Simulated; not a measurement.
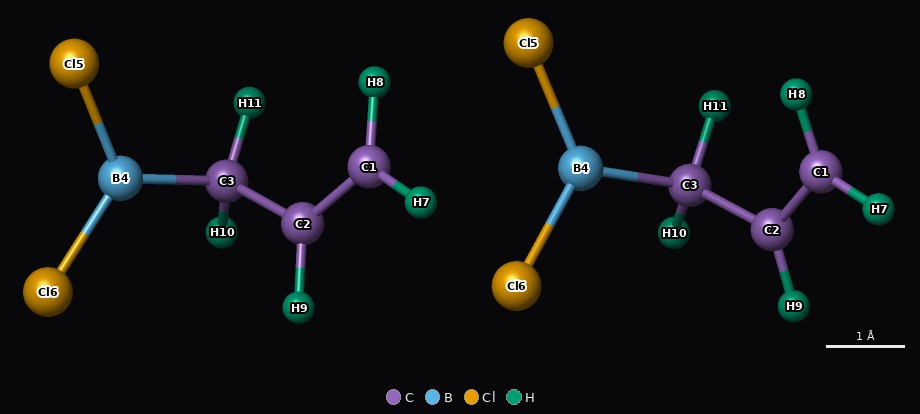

Two geometries of C3H5BCl2 (coarse preliminary run), drawn at one scale. One is the start of a relaxation, the other its converged end. The picture is a ball-and-stick view, seen at a tilt.

Computed with RKS PBE-D4/def2-SVP. Settings: force threshold 0.03 eV/Å; at most 200 steps.

Which of the two is the end point?

The left one is the relaxed one. The start comes from a force field. The largest move after the best rigid fit is that of H8, 0.65 Å. By element the largest moves are H 0.65 Å, Cl 0.53 Å, C 0.20 Å, B 0.13 Å. Among the contacts that change: B4–Cl6 1.882 → 1.766 Å, C2–H9 1.043 → 1.105 Å, C3–B4 1.620 → 1.575 Å, C3–H11 1.145 → 1.108 Å. Bond angles that change, for instance: C2–C3–B4 114.9° → 104.9°, B4–C3–H11 106.3° → 110.9°, C1–C2–C3 120.6° → 125.0°. Among other motions, groups turn about C2–C3 by about 25°. The energy falls by 10.4 kcal/mol in 12 accepted moves (15 points after the start). The largest force component goes from 2 to 0.027 eV/Å. The line search rejected the trial steps at points 4, 8, 10 of the run, counted from 0. The run took of the order of 90 core-seconds on a shared host.
